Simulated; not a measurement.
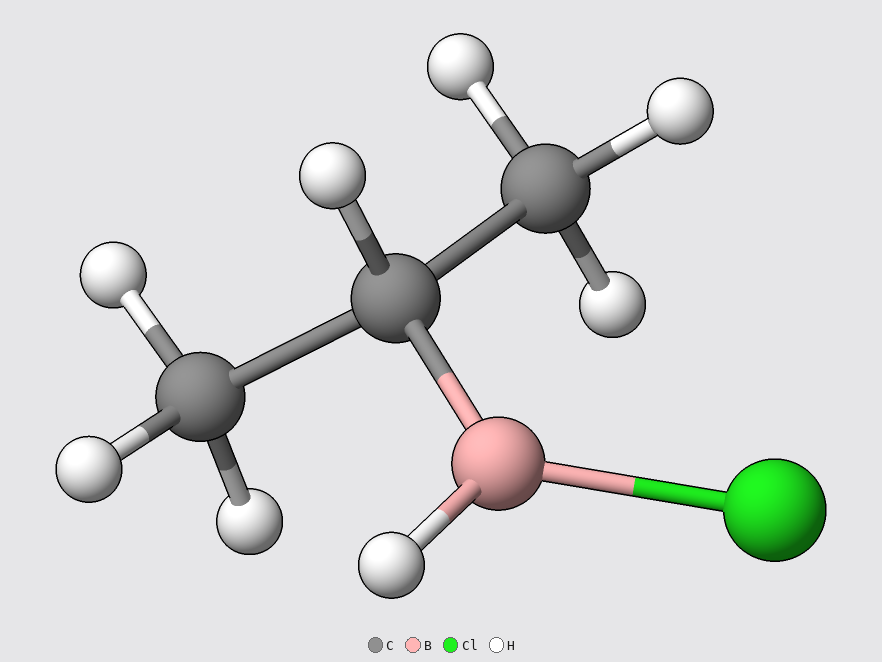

Harmonic vibrations computed with RKS PBE0-D4/def2-TZVP at a stationary point of the same level.

How many imaginary frequencies does it have?

Answer. A minimum: no imaginary frequency, and the lowest mode lies at 32 cm⁻¹.

List the wavenumbers.

Answer. 33 modes: 32, 183, 215, 240, 306, 368, 447, 725, 817, 864, 919, 950, 984, 1006, 1099, 1160, 1202, 1280, 1332, 1392, 1415, 1477, 1487, 1497, 1502, 2631, 2954, 3041, 3045, 3109, 3111, 3124, 3128 cm⁻¹.

A run of the PBE0-D4/def2-TZVP vibrational analysis behind this (13 atoms in its input) needed 3.2 min on 4 threads of Arm Neoverse V1. The host was shared with other jobs. The program was a development build.
